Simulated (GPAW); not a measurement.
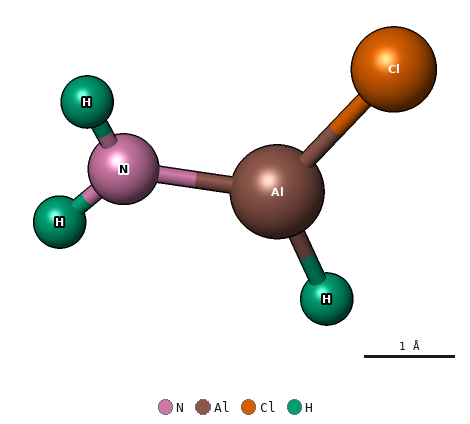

**Figure 1.** The input geometry (ball-and-stick view, seen at a tilt). Sticks mark near contacts. Bond lengths as drawn: Al–Cl 2.10 Å, Al–H 1.57 Å, Al–N 1.76 Å and H–N 1.01 Å.

AlNH3Cl: convergence calculation

- system: AlNH3Cl
- method: BP86/real-space grid, RKS, scalar-relativistic datasets (GPAW 26.7.0)

The run did not end well. The geometry comes from this level: PBE0-D4/def2-TZVP.

Input file (alclh3n.py)
```python
import numpy as np
from ase import Atoms
from ase.units import Debye
from gpaw import GPAW, setup_paths
from gpaw.atom.configurations import parameters
from gpaw.atom.generator import Generator

# Atomic positions
molecule = Atoms("NAlClHHH",
    positions=[[ -0.631100,   0.250900,  -0.718800],
               [  0.477600,  -0.073800,   0.603600],
               [  1.413500,  -1.951500,   0.645600],
               [ -1.134300,   1.115000,  -0.838800],
               [ -0.852600,  -0.395100,  -1.458900],
               [  0.769000,   0.990400,   1.721000]])
molecule.center(vacuum=4.5)

# Generate the setups first
for symbol in ["Al", "Cl", "H", "N"]:
    Generator(symbol, xcname="GGA_X_B88+GGA_C_P86", scalarrel=True, nofiles=True, txt=None).run(**parameters[symbol])
setup_paths.insert(0, ".")

energies, dipoles, levels = [], [], []
for nbands in [10, 11, 14, 19]:
    calculator = GPAW(mode="fd",
                      h=0.2,
                      xc="GGA_X_B88+GGA_C_P86",
                      maxiter=150,
                      eigensolver="rmm-diis",
                      txt=None,
                      nbands=nbands)
    molecule.calc = calculator
    energies.append(molecule.get_potential_energy())
    dipoles.append(np.linalg.norm(molecule.get_dipole_moment()) / Debye)
    levels.append(calculator.get_homo_lumo())
    print(f'nbands = {nbands}: E = {energies[-1]:.4f} eV, dipole = {dipoles[-1]:.3f} D, HOMO = {levels[-1][0]:.3f} eV, {calculator.get_number_of_iterations()} iterations')
```

Hardware: 1 thread of Intel Xeon @ 2.70GHz, 189 GiB of memory available, shared host.

Launched with:
```bash
OMP_NUM_THREADS=1 python alclh3n.py
```

What the program printed
```
gpaw.KohnShamConvergenceError
```

Outcome

- outcome: not converged
- wall time: 3.4 min
- peak memory: 0.48 GiB

What went wrong

The run did not converge. Its last values are not results. Further notes kept with the run: datasets made with stock radii, not tested.
